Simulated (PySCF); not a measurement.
C$_{3}$H$_{3}$FO$_{2}$: saddle-point search

The run: saddle-point search of C$_{3}$H$_{3}$FO$_{2}$. Method and program: B3LYP-D3(BJ)/def2-SVP saddle search from the GFN2-xTB point and Hessian, gas phase (PySCF 2.14.0).

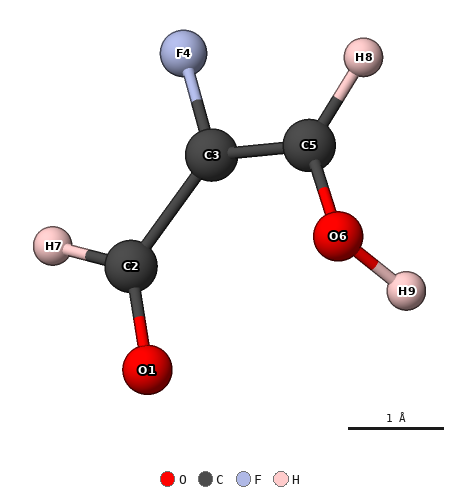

**Figure 1.** The input geometry (ball-and-stick view, seen at a tilt; atoms are numbered from 1 in the order of the input). Bond lengths as drawn: C–C 1.34 to 1.47 Å, C–F 1.35 Å, C–H 1.09 to 1.11 Å, C–O 1.20 to 1.35 Å and H–O 0.96 Å.

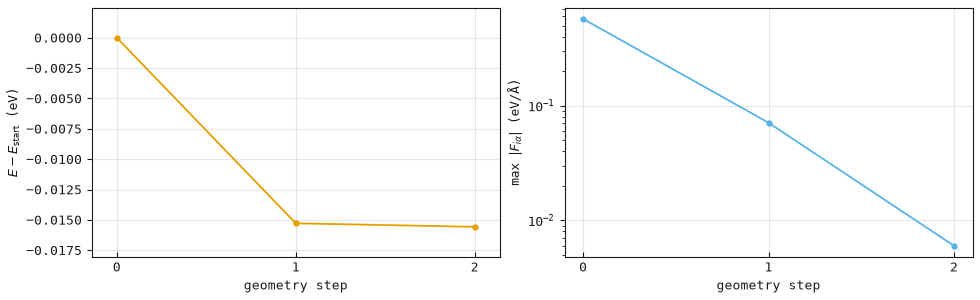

**Figure 2.** Progress of the saddle-point search, step by step (steps are counted from 0).

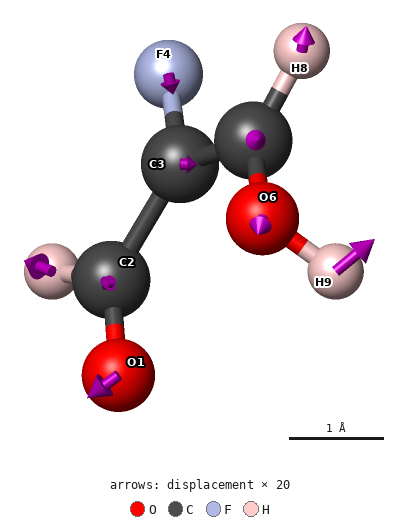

**Figure 3.** The starting structure with the displacements as pink arrows, magnified 20 times (ball-and-stick view, seen at a tilt). The two geometries are laid on each other by the best rigid fit. The atom that moves furthest after the best rigid fit is H9 (0.027 Å). By element the largest moves are H 0.027 Å, O 0.021 Å, C 0.012 Å, F 0.012 Å. Among the contacts that change: C2–H7 1.106 → 1.121 Å, C2–C3 1.467 → 1.479 Å, C5–H8 1.090 → 1.101 Å, C3–C5 1.341 → 1.347 Å. The energy falls by 0.016 eV in 2 geometry steps. The largest force component goes from 0.57 to 0.006 eV/Å. (Atoms are counted from 1 in the order of the input.)

The input and output of the run follow.

**Input file**
```
{"job": {"xc": "B3LYP", "basis": "def2-SVP", "kind": "refine"}, "charge": 0, "multiplicity": 1}
O     -1.869057    -0.579981     0.455653
C     -1.371729     0.448551     0.082774
C      0.055698     0.645722    -0.192955
F      0.355472     1.837539    -0.754314
C      1.053826    -0.224314     0.019267
O      0.887709    -1.386326     0.680248
H     -1.967313     1.358725    -0.115150
H      2.070472     0.042894    -0.268404
H      0.784922    -2.142810     0.092880
```

The first line tells a small driver script what to run in PySCF; the rest is the geometry in Å.

Command:
```bash
OMP_NUM_THREADS=1 python <driver script> task.json out
```

**The program's output**
```
step      E/eV     max force
  0     -9961.77018   0.6874
  1     -9961.78546   0.0783
  2     -9961.78575   0.0064
```

**Trajectory as extended XYZ (Å, eV, eV/Å), 3 frames, from step=0 to step=2**
```
9
Properties=species:S:1:pos:R:3:forces:R:3 step=0 energy=-9961.77018
O    -1.8691   -0.5800    0.4557   -0.3040  -0.5720   0.2300
C    -1.3717    0.4486    0.0828    0.1880   0.1760  -0.1110
C     0.0557    0.6457   -0.1930    0.2500   0.3800  -0.2570
F     0.3555    1.8375   -0.7543   -0.1300  -0.1050   0.0820
C     1.0538   -0.2243    0.0193    0.0170  -0.3090   0.1040
O     0.8877   -1.3863    0.6802   -0.0120  -0.0280   0.3450
H    -1.9673    1.3587   -0.1152   -0.2810   0.4030  -0.0660
H     2.0705    0.0429   -0.2684    0.3140   0.1670  -0.1320
H     0.7849   -2.1428    0.0929   -0.0410  -0.1130  -0.1980
9
Properties=species:S:1:pos:R:3:forces:R:3 step=1 energy=-9961.78546
O    -1.8936   -0.5747    0.4597    0.0350   0.0230  -0.0120
C    -1.3799    0.4513    0.0807   -0.0710  -0.0070   0.0200
C     0.0593    0.6375   -0.2033   -0.0450  -0.0040   0.0310
F     0.3441    1.8282   -0.7600    0.0280   0.0190  -0.0200
C     1.0607   -0.2332    0.0271    0.0530   0.0320  -0.0480
O     0.8876   -1.3973    0.6910   -0.0110  -0.0660  -0.0290
H    -1.9740    1.3842   -0.1096    0.0290  -0.0330  -0.0010
H     2.0843    0.0497   -0.2654   -0.0200  -0.0150   0.0170
H     0.8115   -2.1457    0.0798    0.0030   0.0510   0.0430
9
Properties=species:S:1:pos:R:3:forces:R:3 step=2 energy=-9961.78575
O    -1.8882   -0.5760    0.4641   -0.0030   0.0020   0.0010
C    -1.3799    0.4510    0.0819   -0.0010  -0.0020   0.0010
C     0.0596    0.6407   -0.2001   -0.0010  -0.0020  -0.0040
F     0.3469    1.8309   -0.7582    0.0000   0.0030  -0.0010
C     1.0606   -0.2322    0.0254    0.0000  -0.0010   0.0040
O     0.8842   -1.3966    0.6895    0.0060   0.0010  -0.0020
H    -1.9762    1.3794   -0.1157   -0.0020  -0.0020   0.0010
H     2.0845    0.0469   -0.2660    0.0010   0.0000  -0.0020
H     0.8085   -2.1441    0.0792    0.0000   0.0010   0.0010
```

**Summary**

```csv
quantity,value
outcome,converged
total energy,−366.088877 hartree
hardware,"1 CPU thread, shared host"
wall time,14 s
peak memory,0.5 GiB
```

Hardware used: one thread of Arm Neoverse V1. The machine was shared with other jobs.
